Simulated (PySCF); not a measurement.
**C5H9FSe: a tour of settings**

Which settings matter for C5H9FSe (`C[C@@H]1C[Se][C@@]1(C)F`), and how do bad ones show?

The runs use PySCF 2.14.0, with density-fitted response routines of our own; the level of theory stands in each step. All values are computed, except where a source is named. Atoms are numbered from 0 throughout.

## 1. The starting structure

16 atoms, charge 0, multiplicity 1; geometry from: GFN2-xTB.

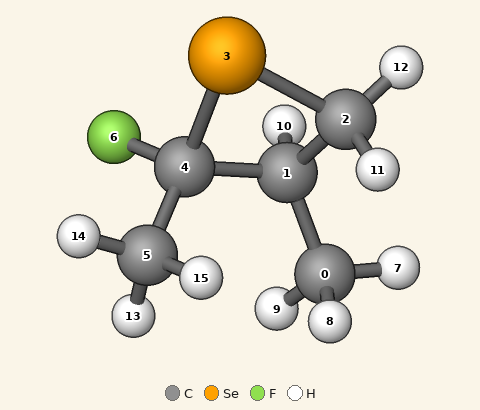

The starting geometry (carbon grey, selenium orange, fluorine green, hydrogen white), atoms numbered.

## 2. NMR shieldings: PBE0/pcSseg-1

What the job is given:

```
{"job": {"kind": "nmr", "xc": "PBE0", "basis": "pcSseg-1"}, "charge": 0, "multiplicity": 1}
C     -0.766523     1.444913     0.019850
C     -0.752142    -0.023150    -0.372587
C     -1.247933    -0.991770     0.704255
Se     0.034077    -2.413266     0.182858
C      0.620030    -0.663260    -0.637641
C      1.831343    -0.075047     0.042590
F      0.874273    -0.792940    -1.976979
H     -1.792377     1.765788     0.188141
H     -0.202335     1.610422     0.934542
H     -0.340865     2.055768    -0.772898
H     -1.342854    -0.159464    -1.283814
H     -1.026230    -0.651494     1.715548
H     -2.290475    -1.293116     0.631882
H      2.036912     0.916093    -0.358631
H      2.694122    -0.712570    -0.142506
H      1.663378    -0.007961     1.113979
```

Level: GIAO PBE0/pcSseg-1 NMR shielding, non-relativistic, gas phase.

Started as:

```console
$ OMP_NUM_THREADS=1 python probes_run.py task.json out
```

The driver reads the jobs from task.json and runs them one after another.

Output:

```text
coarse grid: 60784 points
cycle   1  E = -2696.3565382767  dE = -2.533e-01  |g| = 8.426e-01  |ddm| = 3.652e+00
cycle   2  E = -2696.3208297809  dE =  3.571e-02  |g| = 8.377e-01  |ddm| = 8.730e-01
cycle   3  E = -2696.4200932956  dE = -9.926e-02  |g| = 2.126e-01  |ddm| = 6.163e-01
cycle   4  E = -2696.4270655279  dE = -6.972e-03  |g| = 5.353e-02  |ddm| = 1.662e-01
cycle   5  E = -2696.4275562344  dE = -4.907e-04  |g| = 1.438e-02  |ddm| = 5.717e-02
cycle   6  E = -2696.4276143157  dE = -5.808e-05  |g| = 3.945e-03  |ddm| = 2.156e-02
cycle   7  E = -2696.4276181414  dE = -3.826e-06  |g| = 1.006e-03  |ddm| = 4.315e-03
final grid: 129072 points
cycle   8  E = -2696.4275951436  dE =  3.251e-08  |g| = 1.162e-03  |ddm| = 2.525e-03
cycle   9  E = -2696.4275949678  dE =  1.759e-07  |g| = 1.465e-03  |ddm| = 2.110e-03
cycle  10  E = -2696.4275954210  dE = -4.533e-07  |g| = 1.203e-04  |ddm| = 1.216e-03
cycle  11  E = -2696.4275954248  dE = -3.733e-09  |g| = 2.609e-05  |ddm| = 1.523e-04
cycle  12  E = -2696.4275954249  dE = -1.091e-10  |g| = 4.827e-06  |ddm| = 2.200e-05
converged SCF energy = -2696.4275954249

GIAO shielding tensors (ppm)
atom      isotropic    diamagn.    paramagn.     s11        s22        s33       span
  0 C      168.094     246.534     -78.439    156.291    160.524    187.467     31.176
  1 C      134.266     248.151    -113.884    104.932    136.502    161.365     56.433
  2 C      162.779     247.679     -84.900    137.706    163.872    186.759     49.054
  3 Se    1250.010    2999.682   -1749.672    452.173   1175.875   2121.983   1669.810
  4 C       71.672     241.147    -169.475     36.558     68.295    110.164     73.605
  5 C      158.644     248.637     -89.993    139.108    156.085    180.738     41.630
  6 F      280.648     474.190    -193.541    244.143    282.063    315.739     71.596
  7 H       30.762      28.725       2.037     26.304     27.973     38.008     11.704
  8 H       30.680      30.296       0.384     26.774     30.427     34.839      8.065
  9 H       30.537      29.691       0.847     26.107     27.794     37.711     11.604
 10 H       27.949      31.292      -3.343     25.274     28.096     30.475      5.201
 11 H       29.239      29.952      -0.713     25.618     27.399     34.702      9.084
 12 H       28.883      29.345      -0.462     24.278     26.158     36.214     11.936
 13 H       30.009      29.796       0.212     25.593     27.934     36.500     10.907
 14 H       29.541      28.402       1.139     25.992     27.695     34.936      8.944
 15 H       29.874      30.013      -0.139     26.606     28.691     34.323      7.716
```

It took 2.1 min on 1 thread, shared host.

Shifts follow as δ = σ(reference) − σ, with reference shieldings (ppm) from runs at the same level and on the same kind of geometry: 1H TMS 31.72, 13C TMS 186.9, 19F CFCl3 170.9, 77Se Me2Se 1758. The references are single molecules in the gas phase, so shifts against H2O, NH3, PH3, H3PO4 or CFCl3 are not on the usual liquid scales and can be off by tens of ppm. Atoms listed in one row are averaged.

```
        atoms                                      environment  σ (ppm)  δ (ppm)
           C4  fully substituted sp3 carbon bonded to F and Se     71.7    115.3
           C1                                 sp3 CH in a ring    134.3     52.7
           C5                                    methyl carbon    158.6     28.3
           C2                             sp3 CH2 bonded to Se    162.8     24.1
           C0                                    methyl carbon    168.1     18.8
          H10                  hydrogen on an sp3 CH in a ring    27.95     3.77
          H12              hydrogen on an sp3 CH2 bonded to Se    28.88     2.83
          H11              hydrogen on an sp3 CH2 bonded to Se    29.24     2.48
H13, H14, H15                      hydrogen on a methyl carbon    29.81     1.91
   H7, H8, H9                      hydrogen on a methyl carbon    30.66     1.06
          Se3     selenium bonded to 2 C, in a 4-membered ring     1250      508
           F6                        fluorine on an sp3 carbon    280.6   -109.7
```

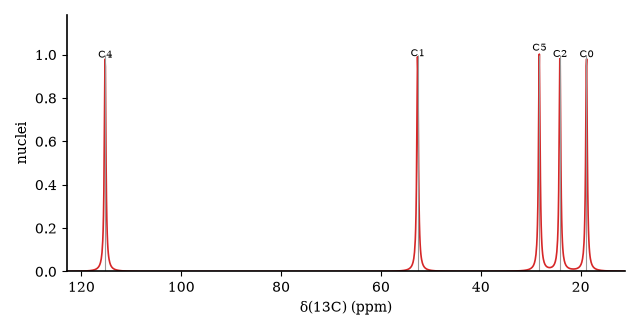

13C lines at the computed shifts, without couplings. Lines are broadened to a width of 0.39 ppm (Lorentzian).

Charges from the same density, by scheme (e):

```
atoms  Mulliken    IAO  Hirshfeld  ESP fit
   C0     -0.20  -0.43      -0.12    -0.38
   C1     -0.30  -0.12      -0.04     0.03
   C2     -0.17  -0.36      -0.09    -0.34
  Se3     -0.10   0.05      -0.01    -0.17
   C4      0.04   0.24       0.10     0.39
   C5     -0.17  -0.44      -0.14    -0.50
   F6     -0.30  -0.30      -0.11    -0.24
```

Mulliken charges:

C0 -0.20; C1 -0.30; C2 -0.17; Se3 -0.10; C4 0.04; C5 -0.17; F6 -0.30; H7 0.13; H8 0.11; H9 0.13; H10 0.15; H11 0.14; H12 0.15; H13 0.13; H14 0.14; H15 0.12

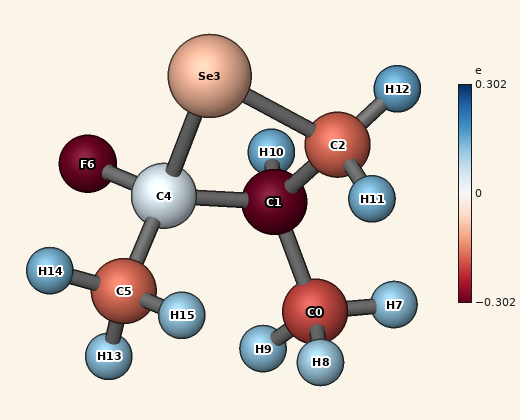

Mulliken charges, as colours on the atoms.

Mayer bond orders: C0–C1 1.04, C1–C2 0.96, C2–Se3 1.03, Se3–C4 1.00, C4–C5 0.99, C4–F6 0.89, C4–C1 0.92.

Ring of atoms C1, C2, Se3, C4: NICS(0) -6.0, NICS(1) -1.5, NICS(1)zz 5.0 ppm (means of both faces).

The fields below are evaluated on a grid from the run's orbitals.

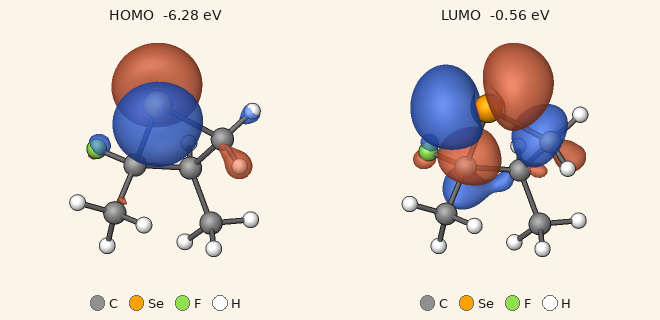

Frontier orbitals at PBE0/pcSseg-1; each surface holds 70 % of the orbital's density, blue and red mark the sign.

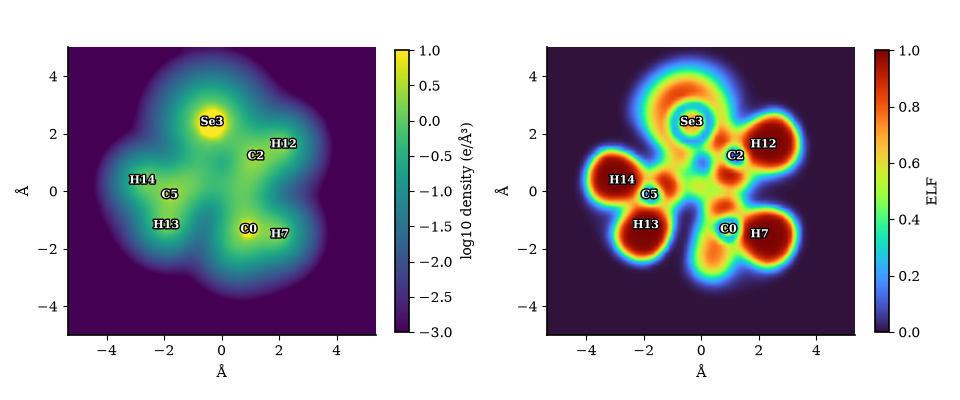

Density (left) and ELF (right) in a plane through or near 8 of the atoms.

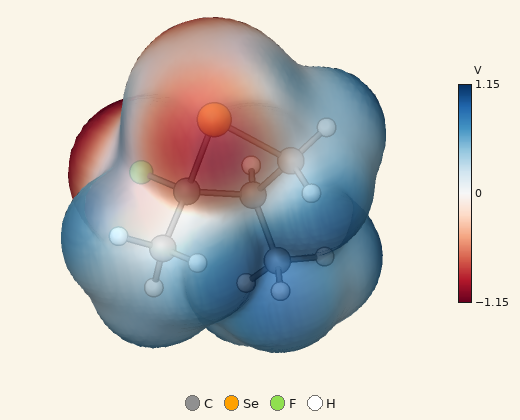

The potential that a unit positive charge feels on the 0.002 e/bohr³ surface, from -1.15 V near Se3 to 0.92 V near H15.

## 3. Ultraviolet spectrum: PBE0/def2-SVPD

Same as in step 2 but for these lines:

```diff
@@ -1,2 +1,2 @@
-{"job": {"kind": "nmr", "xc": "PBE0", "basis": "pcSseg-1"}, "charge": 0, "multiplicity": 1}
+{"job": {"kind": "uv", "xc": "PBE0", "basis": "def2-SVPD", "nstates": 6, "ntriplets": 2}, "charge": 0, "multiplicity": 1}
 C     -0.766523     1.444913     0.019850
```

With the program's defaults for keys left out, this is: TDDFT PBE0/def2-SVPD, vertical, gas phase, core orbitals frozen in the response.

Output:

```text
coarse grid: 60784 points
cycle   1  E = -2696.1703870620  dE = -1.968e-01  |g| = 5.296e-01  |ddm| = 6.282e+00
cycle   2  E = -2696.1351027697  dE =  3.528e-02  |g| = 7.154e-01  |ddm| = 1.500e+00
cycle   3  E = -2696.2281596864  dE = -9.306e-02  |g| = 9.370e-02  |ddm| = 8.112e-01
cycle   4  E = -2696.2298315615  dE = -1.672e-03  |g| = 3.009e-02  |ddm| = 2.053e-01
cycle   5  E = -2696.2300384682  dE = -2.069e-04  |g| = 9.207e-03  |ddm| = 6.582e-02
cycle   6  E = -2696.2300620863  dE = -2.362e-05  |g| = 3.998e-03  |ddm| = 2.432e-02
cycle   7  E = -2696.2300656268  dE = -3.540e-06  |g| = 4.755e-04  |ddm| = 6.608e-03
final grid: 129072 points
cycle   8  E = -2696.2300338672  dE = -9.700e-08  |g| = 5.051e-04  |ddm| = 1.121e-02
cycle   9  E = -2696.2300338427  dE =  2.453e-08  |g| = 6.183e-04  |ddm| = 2.466e-03
cycle  10  E = -2696.2300339276  dE = -8.492e-08  |g| = 6.254e-05  |ddm| = 1.116e-03
cycle  11  E = -2696.2300339283  dE = -6.976e-10  |g| = 1.557e-05  |ddm| = 1.412e-04
converged SCF energy = -2696.2300339283

Static polarisability (au): isotropic 86.982, principal 74.482 86.413 100.051

Singlet excitations
state   eV       nm        f      main configurations
  1   3.8838    319.2   0.00007   H->L 0.99
  2   5.6657    218.8   0.01815   H->L+1 0.51, H->L+2 0.48
  3   5.9084    209.8   0.03105   H->L+2 0.47, H->L+1 0.45
  4   6.0414    205.2   0.05578   H-1->L 0.92
  5   6.3294    195.9   0.03745   H->L+3 0.98
  6   6.6191    187.3   0.00581   H->L+4 0.91

Triplet excitations (Tamm-Dancoff, eV): 3.3840 4.9566
```

Run time: 2.5 min. Hardware: 1 thread, shared host.

Frontier orbitals and where they lie:

```
orbital     eV                       atoms
 HOMO−3  -9.51   C1 18 %, C2 17 %, F6 14 %
 HOMO−2  -8.99  Se3 28 %, C2 22 %, F6 14 %
 HOMO−1  -8.01  Se3 43 %, C4 17 %, C1 10 %
   HOMO  -6.31    Se3 75 %, C2 9 %, C4 6 %
   LUMO  -0.76  Se3 57 %, C4 16 %, C2 13 %
 LUMO+1   0.51   Se3 35 %, C0 12 %, C2 8 %
 LUMO+2   0.66    Se3 46 %, C5 9 %, C2 9 %
```

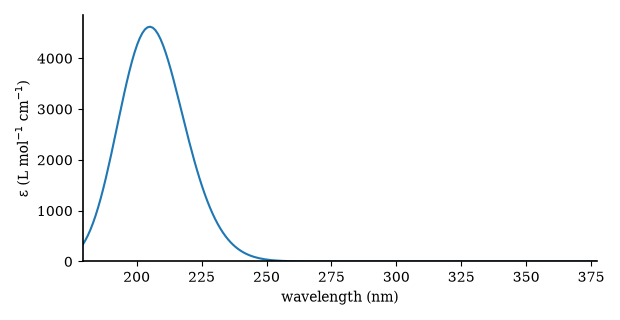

Absorption spectrum: each of the 6 states is a Gaussian band of 0.4 eV half-width at 1/e. Beyond the last state computed it falls off for lack of states.

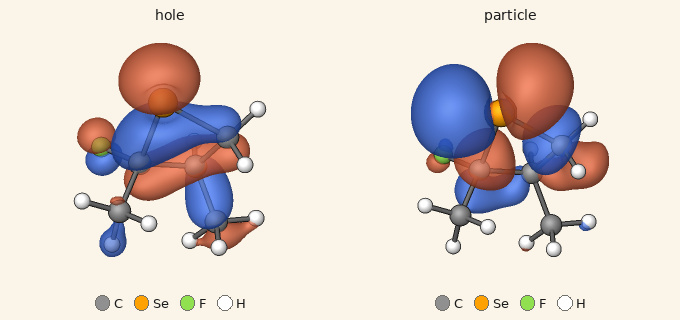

Leading natural transition orbitals of singlet state 4: the electron leaves the hole (left) for the particle orbital (right).

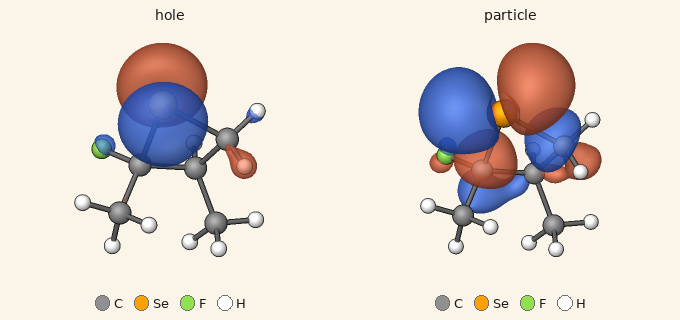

Leading natural transition orbitals of singlet state 1: the electron leaves the hole (left) for the particle orbital (right).

Ground-state properties from the same run:

```
           property  computed
  dipole moment (D)      2.74
polarisability (Å³)     12.89
 HOMO–LUMO gap (eV)      5.55
      −ε(HOMO) (eV)      6.31
```

(Continued in part 2 of 2.)
